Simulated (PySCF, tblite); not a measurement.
# C5H9BrF2Si: geometry, infrared bands and NMR shifts

Wanted: the infrared bands and NMR shifts of C5H9BrF2Si (`FC[C@]1([SiH2]Br)C[C@@H](F)C1`), by calculation.

Programs: tblite 0.8.0 and PySCF 2.14.0, with density-fitted response routines of our own. Each step states its level of theory. These are calculated values for one molecule in the gas phase, unless marked as measured. Atoms are numbered from 0 throughout.

## Step 1: Starting geometry

18 atoms, charge 0, multiplicity 1; geometry from: force field or distance geometry start.

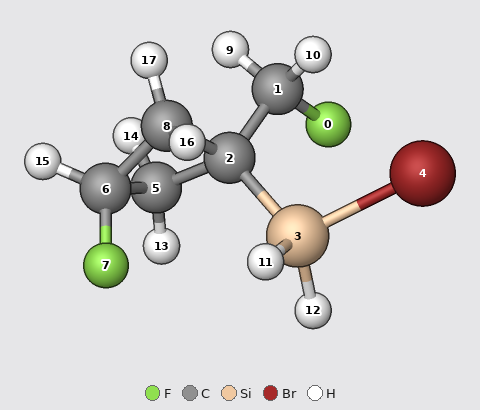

As it starts; fluorine green, carbon grey, silicon light orange, bromine red, hydrogen white, atoms numbered.

## Step 2: Relaxing the molecule with GFN2-xTB

Job settings and geometry (Å):

```
{"job": {"kind": "relax", "xc": "GFN2-xTB", "basis": "xTB"}, "charge": 0, "multiplicity": 1}
F      1.863300     1.541700    -1.331900
C      1.098800     1.400800    -0.198900
C      0.230000     0.174700    -0.348700
Si     1.195300    -1.358300    -0.627000
Br     3.271700    -1.035700     0.244700
C     -0.975900     0.429500    -1.204900
C     -1.791100    -0.358800    -0.212200
F     -1.898800    -1.676700    -0.558400
C     -0.731500    -0.049400     0.823500
H      0.408500     2.264100    -0.129800
H      1.705200     1.273500     0.710500
H      0.638100    -2.496200     0.127300
H      1.341500    -1.765400    -2.003000
H     -0.968500     0.091600    -2.246600
H     -1.290200     1.507800    -1.137300
H     -2.749900     0.144900     0.004500
H     -0.438100    -0.944100     1.412600
H     -0.917300     0.862300     1.399200
```

Launch:

```bash
OMP_NUM_THREADS=1 python probes_run.py task.json out
```

This one command runs all jobs of the session in turn.

The program printed:

```text
step      E/eV     max force
  0    -832.56141    2.061
  1    -832.74762    1.014
  2    -832.83752    0.837
  3    -832.93636    0.720
  4    -832.98029    0.740
  5    -833.01120    0.394
  6    -833.02751    0.409
  7    -833.04235    0.375
  8    -833.05234    0.277
  9    -833.05952    0.215
 10    -833.06646    0.210
 11    -833.07416    0.256
 12    -833.08246    0.317
 13    -833.09070    0.345
 14    -833.09699    0.240
 15    -833.10247    0.199
 16    -833.10827    0.258
 17    -833.11345    0.214
 18    -833.11840    0.189
 19    -833.12321    0.208
 20    -833.12730    0.202
 21    -833.13056    0.217
 22    -833.13327    0.136
 23    -833.13558    0.131
 24    -833.13762    0.094
 25    -833.13919    0.124
 26    -833.14037    0.099
 27    -833.14148    0.125
 28    -833.14260    0.104
 29    -833.14369    0.089
 30    -833.14464    0.074
 31    -833.14544    0.073
 32    -833.14624    0.073
 33    -833.14721    0.092
 34    -833.14852    0.101
 35    -833.15033    0.120
 36    -833.15248    0.120
 37    -833.15453    0.089
 38    -833.15623    0.091
 39    -833.15781    0.095
 40    -833.15952    0.107
 41    -833.16128    0.089
 42    -833.16294    0.090
 43    -833.16459    0.118
 44    -833.16661    0.117
 45    -833.16932    0.142
 46    -833.17262    0.141
 47    -833.17582    0.129
 48    -833.17805    0.146
 49    -833.18044    0.237
 50    -833.18389    0.189
 51    -833.19060    0.098
 52    -833.19427    0.108
 53    -833.19616    0.096
 54    -833.19718    0.069
 55    -833.19822    0.083
 56    -833.19915    0.081
 57    -833.20016    0.087
 58    -833.20111    0.072
 59    -833.20180    0.065
 60    -833.20237    0.060
 61    -833.20275    0.054
 62    -833.20309    0.045
 63    -833.20327    0.031
 64    -833.20352    0.041
 65    -833.20372    0.032
 66    -833.20389    0.027
 67    -833.20401    0.026
 68    -833.20412    0.024
 69    -833.20420    0.021
 70    -833.20425    0.017
 71    -833.20430    0.017
 72    -833.20435    0.020
 73    -833.20442    0.027
 74    -833.20449    0.022
 75    -833.20454    0.017
 76    -833.20458    0.015
 77    -833.20462    0.016
 78    -833.20465    0.018
 79    -833.20469    0.014
 80    -833.20473    0.016
 81    -833.20478    0.020
 82    -833.20484    0.019
 83    -833.20489    0.019
 84    -833.20493    0.019
 85    -833.20498    0.020
 86    -833.20504    0.025
 87    -833.20513    0.032
 88    -833.20525    0.037
 89    -833.20539    0.037
 90    -833.20551    0.026
 91    -833.20559    0.018
 92    -833.20565    0.016
 93    -833.20572    0.023
 94    -833.20583    0.030
 95    -833.20595    0.028
 96    -833.20605    0.017
 97    -833.20611    0.017
 98    -833.20616    0.017
 99    -833.20621    0.018
100    -833.20626    0.017
101    -833.20632    0.018
102    -833.20637    0.016
103    -833.20641    0.014
104    -833.20645    0.014
105    -833.20648    0.012
106    -833.20650    0.009
```

The steps of the relaxation: (not every step is listed)

| step | energy from step 0 (eV) | largest force (eV/Å) |
| --- | --- | --- |
| 0 | 0.0000 | 2.0612 |
| 1 | -0.1862 | 1.0144 |
| 2 | -0.2761 | 0.8368 |
| 3 | -0.3750 | 0.7202 |
| 4 | -0.4189 | 0.7399 |
| 5 | -0.4498 | 0.3942 |
| 6 | -0.4661 | 0.4086 |
| 7 | -0.4809 | 0.3745 |
| 8 | -0.4909 | 0.2767 |
| 17 | -0.5520 | 0.2142 |
| 26 | -0.5790 | 0.0994 |
| 35 | -0.5889 | 0.1203 |
| 44 | -0.6052 | 0.1173 |
| 53 | -0.6347 | 0.0962 |
| 62 | -0.6417 | 0.0454 |
| 71 | -0.6429 | 0.0174 |
| 80 | -0.6433 | 0.0161 |
| 89 | -0.6440 | 0.0367 |
| 98 | -0.6447 | 0.0167 |
| 101 | -0.6449 | 0.0184 |
| 102 | -0.6450 | 0.0162 |
| 103 | -0.6450 | 0.0139 |
| 104 | -0.6450 | 0.0138 |
| 105 | -0.6451 | 0.0122 |
| 106 | -0.6451 | 0.0094 |

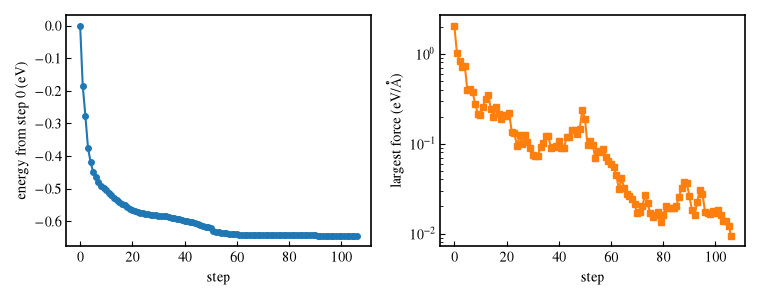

Energy and largest force along the relaxation.

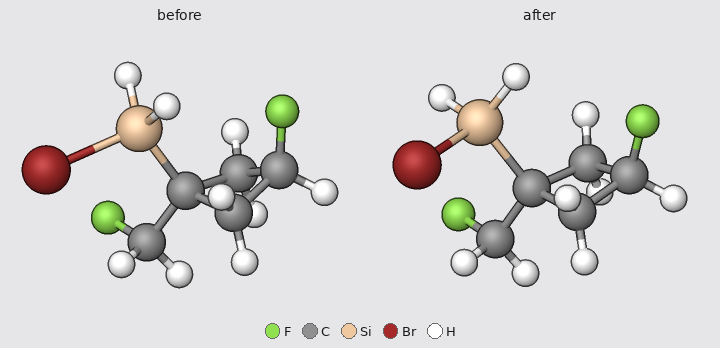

The geometry before (left) and after (right).

Distances of close pairs at the start and the end, largest changes first:

| bond | before (Å) | after (Å) | change (Å) |
| --- | --- | --- | --- |
| C2–Si3 | 1.833 | 1.905 | +0.072 |
| Si3–Br4 | 2.275 | 2.219 | -0.056 |
| C2–C5 | 1.501 | 1.545 | +0.044 |
| C5–H14 | 1.125 | 1.089 | -0.036 |
| C5–C6 | 1.507 | 1.530 | +0.023 |
| Si3–H11 | 1.475 | 1.453 | -0.022 |
| C8–H16 | 1.111 | 1.089 | -0.022 |
| C6–C8 | 1.514 | 1.531 | +0.018 |

The next job starts from the end point, and lists it.

## Step 3: Infrared spectrum with GFN2-xTB

Job settings and geometry (Å):

```
{"job": {"kind": "ir", "xc": "GFN2-xTB", "basis": "xTB"}, "charge": 0, "multiplicity": 1}
F      1.778084     1.625846    -1.437312
C      1.057412     1.463931    -0.275622
C      0.245249     0.185067    -0.341519
Si     1.320519    -1.323877    -0.784083
Br     2.788336    -1.521089     0.868146
C     -1.023390     0.258057    -1.219865
C     -1.849291    -0.257465    -0.039376
F     -2.164360    -1.590307    -0.179067
C     -0.652779    -0.047319     0.893041
H      0.421380     2.351271    -0.173543
H      1.783213     1.435482     0.545449
H      0.523665    -2.537800    -0.748739
H      2.058984    -1.111310    -2.015857
H     -1.047895    -0.381798    -2.100030
H     -1.292467     1.271496    -1.513145
H     -2.784518     0.254352     0.199908
H     -0.412729    -0.902994     1.522485
H     -0.758172     0.834777     1.522712
```

The program printed:

```text
mode    cm-1     km/mol
  1      31.1      2.42
  2      48.6      7.97
  3      70.4      6.63
  4      97.7     10.29
  5     154.6     13.90
  6     218.9      5.90
  7     258.2      2.67
  8     302.2      2.71
  9     375.3      5.84
 10     415.0     15.50
 11     437.3      9.08
 12     455.8     39.93
 13     499.3     42.77
 14     562.4      7.26
 15     602.6      6.91
 16     719.2    465.09
 17     760.3    211.05
 18     780.4     66.27
 19     847.1      9.73
 20     864.7      2.57
 21     932.1     16.99
 22     965.5     19.39
 23    1018.7     17.26
 24    1021.4     27.62
 25    1037.3     26.99
 26    1076.1     12.92
 27    1100.8      6.21
 28    1148.3     23.76
 29    1167.3     23.20
 30    1200.2     15.11
 31    1211.7     10.18
 32    1240.4      0.68
 33    1251.7      2.25
 34    1264.9      0.42
 35    1306.7     33.75
 36    1320.7     17.12
 37    1456.8      5.45
 38    1462.7      4.10
 39    1472.7      5.68
 40    2368.8    284.33
 41    2380.3    131.35
 42    2926.8     45.43
 43    2940.9     25.30
 44    2954.4     47.92
 45    3002.5      4.80
 46    3006.1     52.74
 47    3009.9     14.23
 48    3014.2     25.88
```

Which atoms move in the most intense modes:

| cm⁻¹ | km/mol | atoms |
| --- | --- | --- |
| 719 | 465.1 | H11 52 %, H12 35 % |
| 760 | 211.1 | H12 48 %, H11 47 % |
| 780 | 66.3 | C8 23 %, C6 18 %, C2 16 %, C5 10 % |
| 2369 | 284.3 | H11 65 %, H12 30 % |
| 2380 | 131.3 | H12 66 %, H11 32 % |
| 2927 | 45.4 | H9 81 %, H10 10 % |
| 2954 | 47.9 | H15 92 % |
| 3006 | 52.7 | H14 54 %, H16 18 %, H13 16 % |

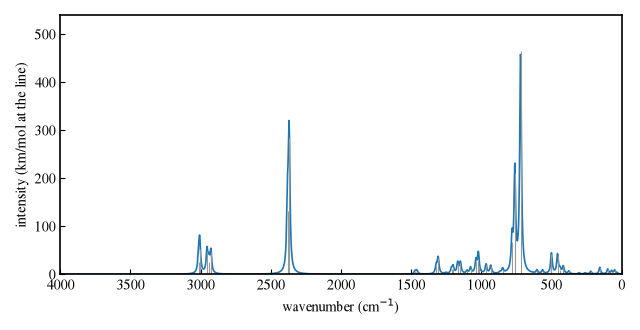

The infrared spectrum from these modes, unscaled. Lines are broadened to a width of 14 cm⁻¹ (Lorentzian).

## Step 4: Shielding tensors: PBE0/pcSseg-1

The job, as its differences from that of step 3:

```diff
@@ -1,2 +1,2 @@
-{"job": {"kind": "ir", "xc": "GFN2-xTB", "basis": "xTB"}, "charge": 0, "multiplicity": 1}
+{"job": {"kind": "nmr", "xc": "PBE0", "basis": "pcSseg-1"}, "charge": 0, "multiplicity": 1}
 F      1.778084     1.625846    -1.437312
```

With the program's defaults for keys left out, this is: GIAO PBE0/pcSseg-1 NMR shielding, non-relativistic, gas phase.

The program printed:

```text
coarse grid: 72496 points
cycle   1  E = -3258.0483564378  dE = -1.008e-01  |g| = 9.263e-01  |ddm| = 3.933e+00
cycle   2  E = -3258.0089114892  dE =  3.944e-02  |g| = 9.238e-01  |ddm| = 1.138e+00
cycle   3  E = -3258.1234041999  dE = -1.145e-01  |g| = 2.152e-01  |ddm| = 7.616e-01
cycle   4  E = -3258.1294585109  dE = -6.054e-03  |g| = 4.642e-02  |ddm| = 1.470e-01
cycle   5  E = -3258.1298113745  dE = -3.529e-04  |g| = 1.384e-02  |ddm| = 5.160e-02
cycle   6  E = -3258.1298559175  dE = -4.454e-05  |g| = 2.284e-03  |ddm| = 1.500e-02
cycle   7  E = -3258.1298568697  dE = -9.522e-07  |g| = 8.279e-04  |ddm| = 3.102e-03
final grid: 152600 points
cycle   8  E = -3258.1299517982  dE = -9.469e-08  |g| = 1.027e-03  |ddm| = 4.254e-03
cycle   9  E = -3258.1299516227  dE =  1.755e-07  |g| = 1.331e-03  |ddm| = 2.484e-03
cycle  10  E = -3258.1299520672  dE = -4.445e-07  |g| = 8.353e-05  |ddm| = 1.416e-03
cycle  11  E = -3258.1299520687  dE = -1.526e-09  |g| = 1.219e-05  |ddm| = 9.434e-05
cycle  12  E = -3258.1299520688  dE = -2.819e-11  |g| = 8.313e-06  |ddm| = 2.101e-05
converged SCF energy = -3258.1299520688

GIAO shielding tensors (ppm)
atom      isotropic    diamagn.    paramagn.     s11        s22        s33       span
  0 F      412.193     472.876     -60.682    365.397    407.583    463.600     98.203
  1 C       94.673     241.138    -146.465     58.966     80.158    144.895     85.928
  2 C      156.683     254.257     -97.574    148.750    155.113    166.187     17.437
  3 Si     360.012     878.511    -518.499    319.757    361.790    398.489     78.732
  4 Br    2822.597    3125.539    -302.942   2672.284   2886.751   2908.755    236.471
  5 C      148.210     249.961    -101.751    132.698    144.178    167.755     35.057
  6 C       97.687     247.090    -149.403     62.736     78.414    151.912     89.176
  7 F      368.293     473.477    -105.184    330.614    377.275    396.990     66.376
  8 C      153.195     248.047     -94.852    135.554    150.489    173.542     37.988
  9 H       27.193      29.816      -2.622     22.789     28.203     30.587      7.797
 10 H       26.606      29.538      -2.931     24.686     26.565     28.568      3.882
 11 H       26.377      28.580      -2.203     21.510     25.579     32.041     10.531
 12 H       26.326      27.960      -1.634     22.368     24.664     31.947      9.579
 13 H       29.432      30.333      -0.901     26.191     27.279     34.827      8.636
 14 H       29.341      31.164      -1.822     25.761     27.863     34.400      8.639
 15 H       26.538      29.847      -3.309     21.468     27.415     30.730      9.262
 16 H       29.265      30.630      -1.364     24.754     29.766     33.276      8.521
 17 H       29.836      31.342      -1.507     26.658     28.055     34.794      8.135
```

Run time: 100 s. Hardware: 1 thread of Arm Neoverse N1, shared host; peak memory 0.96 GiB.

The references, computed at this level on geometries of the same kind, shield at (ppm): ¹H TMS 31.72, ¹³C TMS 186.9, ²⁹Si TMS 349.2, ¹⁹F CFCl3 170.9, ⁷⁹Br HBr 2622. Their shielding less the atom's gives the shift. The references are single molecules in the gas phase, so shifts against H2O, NH3, PH3, H3PO4 or CFCl3 are not on the usual liquid scales and can be off by tens of ppm. Atoms listed in one row are averaged.

| atoms | environment | σ (ppm) | δ (ppm) | δ scaled to CDCl3 |
| --- | --- | --- | --- | --- |
| C1 | sp3 CH2 bonded to F | 94.7 | 92.3 | 88.1 |
| C6 | sp3 CH bonded to F | 97.7 | 89.2 | 85.2 |
| C5, C8 | sp3 CH2 in a ring | 150.7 | 36.2 | 33.4 |
| C2 | fully substituted sp3 carbon bonded to Si | 156.7 | 30.2 | 27.6 |
| H11, H12 | hydrogen on a silicon bonded to C, Br | 26.35 | 5.37 | – |
| H15 | hydrogen on an sp3 CH bonded to F | 26.54 | 5.18 | 4.99 |
| H9, H10 | hydrogen on an sp3 CH2 bonded to F | 26.90 | 4.82 | 4.65 |
| H13, H16 | hydrogen on an sp3 CH2 in a ring | 29.35 | 2.37 | 2.34 |
| H14, H17 | hydrogen on an sp3 CH2 in a ring | 29.59 | 2.13 | 2.11 |
| F7 | fluorine on an sp3 carbon | 368.3 | -197.3 | – |
| F0 | fluorine on an sp3 carbon | 412.2 | -241.2 | – |
| Si3 | silicon bonded to C, Br, 2 H | 360.0 | -10.9 | – |
| Br4 | bromine bonded to Si | 2823 | -201 | – |

The scaled column applies a straight-line fit of computed shieldings to shifts measured in CDCl3, with any fitted terms for Cl, Br or S neighbours, and one for carbons that bear F (root-mean-square error 0.16 ppm for H, 1.9 ppm for C).

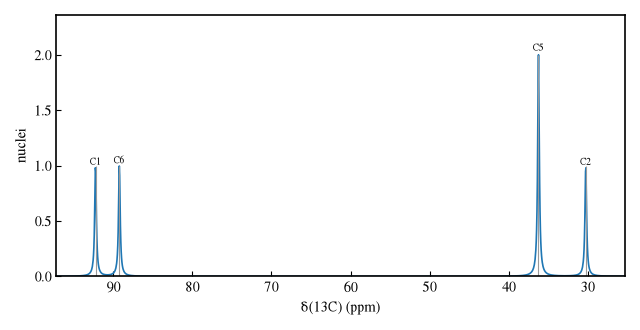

¹³C lines at the computed shifts, without couplings. Lines are broadened to a width of 0.25 ppm (Lorentzian).

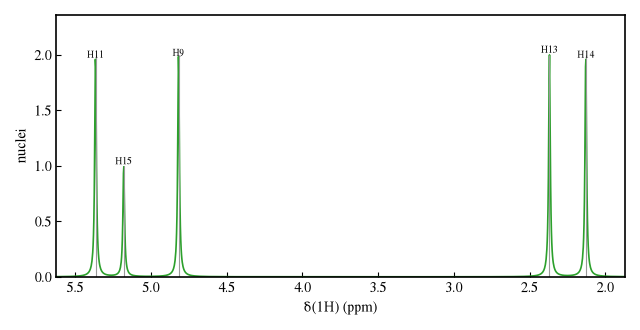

¹H lines at the computed shifts, without couplings. Lines are broadened to a width of 0.01 ppm (Lorentzian).

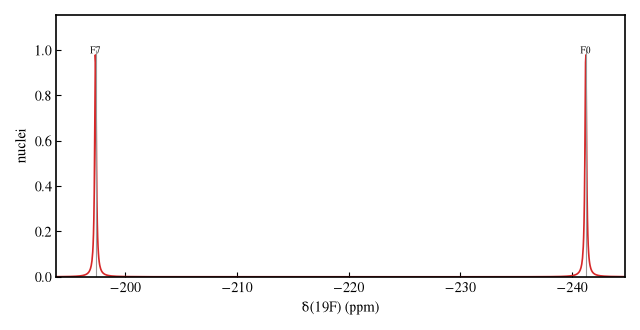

¹⁹F lines at the computed shifts, without couplings. Lines are broadened to a width of 0.18 ppm (Lorentzian).

Charges from the same density, by scheme (e):

| atoms | Mulliken | IAO | Hirshfeld | ESP fit |
| --- | --- | --- | --- | --- |
| F0 | -0.34 | -0.33 | -0.11 | -0.24 |
| C1 | 0.32 | 0.05 | 0.02 | 0.06 |
| C2 | -0.84 | -0.25 | -0.08 | 0.30 |
| Si3 | 0.76 | 0.72 | 0.32 | 0.04 |
| Br4 | -0.38 | -0.27 | -0.11 | -0.15 |
| C5, C8 | -0.06 | -0.29 | -0.08 | -0.51 |
| C6 | 0.14 | 0.19 | 0.07 | 0.48 |
| F7 | -0.33 | -0.33 | -0.11 | -0.30 |

IAO charges:

F0 -0.33; C1 0.05; C2 -0.25; Si3 0.72; Br4 -0.27; C5 -0.29; C6 0.19; F7 -0.33; C8 -0.29; H9 0.13; H10 0.14; H11 -0.10; H12 -0.10; H13 0.15; H14 0.15; H15 0.14; H16 0.15; H17 0.15

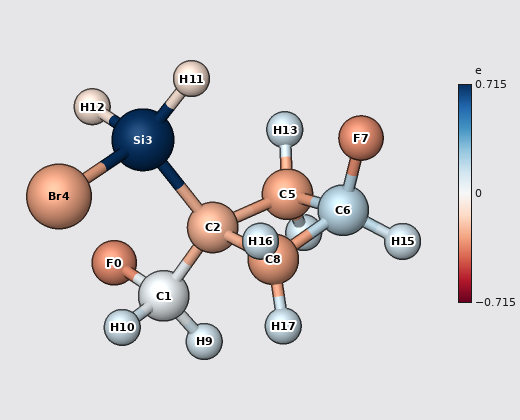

IAO charges, as colours on the atoms.

Mayer bond orders: F0–C1 0.88, C1–C2 1.02, C2–Si3 0.80, Si3–Br4 0.90, C2–C5 0.96, C5–C6 1.01, C6–F7 0.88, C6–C8 1.01, C8–C2 0.96.

Ring of atoms C2, C5, C6, C8: NICS(0) 0.6, NICS(1) -0.7, NICS(1)zz 4.0 ppm (means of both faces).

## Step 5: Outcome

```
                                                               quantity                             value
                              strongest single infrared mode (GFN2-xTB)              719 cm⁻¹, 465 km/mol
                                           zero-point energy (GFN2-xTB)                     81.1 kcal/mol
¹³C shifts against TMS (PBE0/pcSseg-1, means over atoms taken as alike)        92.3, 89.2, 36.2, 30.2 ppm
 ¹H shifts against TMS (PBE0/pcSseg-1, means over atoms taken as alike)  5.37, 5.18, 4.82, 2.37, 2.13 ppm
                               ¹⁹F shifts against CFCl3 (PBE0/pcSseg-1)                -197.3, -241.2 ppm
                                ²⁹Si shifts against TMS (PBE0/pcSseg-1)                         -10.9 ppm
                                ⁷⁹Br shifts against HBr (PBE0/pcSseg-1)                          -201 ppm
```

The optimisation took 106 steps and gained 0.645 eV; among the close pairs (by a distance rule), C2–Si3 changed most, from 1.833 to 1.905 Å. No mode is imaginary among the 48: a minimum at this level. The strongest single mode, at 719 cm⁻¹, moves mainly H11 and H12. GFN2-xTB is a fitted tight-binding method: band positions and strengths are rough. Its intensities can rank the bands wrongly. C1 (sp3 CH2 bonded to F) lies farthest downfield among carbon, at 92.3 ppm; deshielded by the electronegative neighbour. At PBE0/pcSseg-1: The widest tensor belongs to Br4: span 236 ppm, with a paramagnetic part of -303 ppm. Spin-orbit coupling is left out, which matters for shieldings and couplings at and beside the heavy atoms.
